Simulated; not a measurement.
This input was run:

```
crystal:
  lattice:
    - [5.325609432, 0.0, 0.0]
    - [0.0, 5.325609432, 0.0]
    - [0.0, 0.0, 5.325609432]
  atoms:
    - { symbol: Hf, position: [0.0, 0.0, 0.0] }
    - { symbol: Mo, position: [0.5, 0.0, 0.0] }
    - { symbol: Mo, position: [0.0, 0.5, 0.0] }
    - { symbol: Mo, position: [0.0, 0.0, 0.5] }
    - { symbol: Au, position: [0.0, 0.5, 0.5] }
    - { symbol: Au, position: [0.5, 0.0, 0.5] }
    - { symbol: Au, position: [0.5, 0.5, 0.0] }
basis:
  ecutwfc: 420
kpoints:
  mp_grid: { grid: [8, 8, 8] }
  band_path:
    path:
      - [[0.0, 0.0, 0.0], [0.0, 0.5, 0.0], [0.5, 0.5, 0.0], [0.0, 0.0, 0.0], [0.5, 0.5, 0.5], [0.0, 0.5, 0.0]]
      - [[0.5, 0.5, 0.5], [0.5, 0.5, 0.0]]
    npoints: 14
hamiltonian:
  xc: pbe
scf:
  occupations: { method: gaussian, width: 0.1 }
  n_extra_bands: 17
output:
  forces: true
  stress: true
  eigenvalues: true
  populations: true
  dos: { projected: true, de: 0.02, nscf_kmesh: { grid: [10, 10, 10] } }
  bader: true
  write_density: true
  write_potential: true
  elf: true
  volumetric_format: npy
```

Launched with:
```bash
dft run input.yaml --threads 1 --pin off --max-ram 2048MiB --backend cpu --events-out ev --progress --plain --runs-dir out
```

Predict the main features of the band structure and density of states. The path is Γ–X–M–Γ–R–X|R–M.

A metal: 6 bands cross the Fermi level along this path. Bands cross the Fermi level on every line of the path. At R the nearest levels lie 0.14 eV below and 0.15 eV above the Fermi level. The density of states at the Fermi level is about 9 per eV and cell (mean within 0.25 eV), or 1.3 per atom.

The structure is an invented one, so it need not be a known or stable phase. Spin-orbit coupling is left out, which matters for Au and Hf. The run has no spin polarisation, and a density of states this high at the Fermi level may favour a magnetic state.

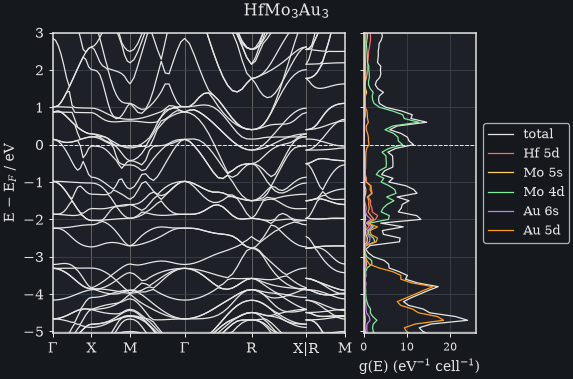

Band structure and density of states. Energies are counted from the Fermi level. The partial curves are projected on Löwdin-orthogonalised atomic shells.

Time and hardware: the PBE single point behind this (7 atoms in its input) took 2.1 min on one thread of Intel Xeon Platinum 8375C (Ice Lake), with a peak memory of 0.89 GiB. The host was shared, and the program was a development build.
